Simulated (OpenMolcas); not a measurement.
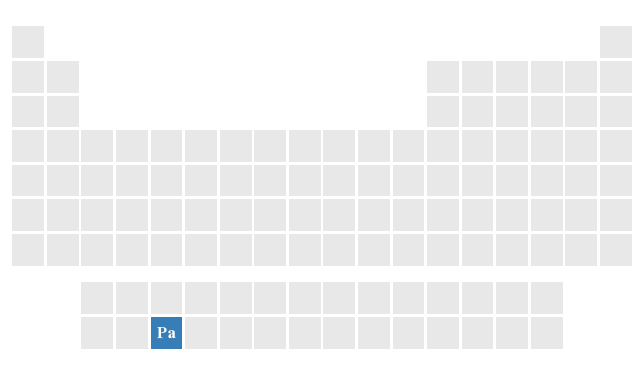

*The place of protactinium in the periodic table.*

## Multiconfigurational calculation for Pa²⁺

System: Pa²⁺.
Method: state-averaged CASSCF, active space 3 electrons in the shell 5f, basis ANO-RCC-VDZP, X2C scalar Hamiltonian, spin-orbit coupling by RASSI with atomic mean-field integrals (OpenMolcas).

Input:
```
&GATEWAY
Coord
1

Pa 0.0 0.0 0.0
Basis=ANO-RCC-VDZP
Group=XYZ
NoMove
AngMom=0.0 0.0 0.0
AMFI
RX2C
&SEWARD
&RASSCF
FileOrb=start.orb
Symmetry=2
Spin=4
nActEl=4 0 0
Inactive=21 22
Ras2=0 7
CIRoot=35 35 1
SDav=35
CIMx=300
Iter=58 100
PrWF=0.3
OrbListing=Nothing
MaxOrb=0
Atom
>>> COPY $Project.JobIph JOB001
```

The file start.orb holds starting orbitals from an earlier step.

Hardware: 1 thread of Intel Xeon @ 2.90GHz (Ice Lake), 64 GiB of memory available, shared host.

Run as:
```bash
OMP_NUM_THREADS=1 MOLCAS_MEM=2252 MOLCAS_PROJECT=a pymolcas a.inp > a.log  # once for each step of the input, in one work folder
```

Log (extracts):
```
--- SEWARD ---
Basis set label: PA.ANO-RCC...8S7P5D3F1G.

      Electronic valence basis set:
      ------------------
      Associated Effective Charge  91.000000 au
      Associated Actual Charge     91.000000 au
      Nuclear Model: Point charge

      Shell  nPrim  nBasis  Cartesian Spherical Contaminant
         s      27       8        X
         p      24       7        X
         d      18       5                 X
         f      14       3                 X
         g       6       1                 X
RX2C
                  Relativistic X2C integrals
                  Atomic mean-field integrals
--- RASSCF ---

 Nr of active orbitals     NAC=   7
 Spin degeneracy         ISPIN=   4
 There can be no such wave function.
 ************************************************
--- Stop Module: rasscf at  /rc=_RC_INPUT_ERROR_ ---
.####################.
.# User input error #.
.####################.
```

What the run reported:

| quantity | value |
| --- | --- |
| outcome | refused by the program |

What went wrong:

The input is odd on purpose: wrong electron count. The program refused the input; the driver noted: RASSCF spin 4: _RC_INPUT_ERROR_.

Run time: the OpenMolcas run behind this lasted 0.32 s of wall time on one thread of Intel Xeon Platinum 8375C (Ice Lake). The machine was shared, so the time is rough.
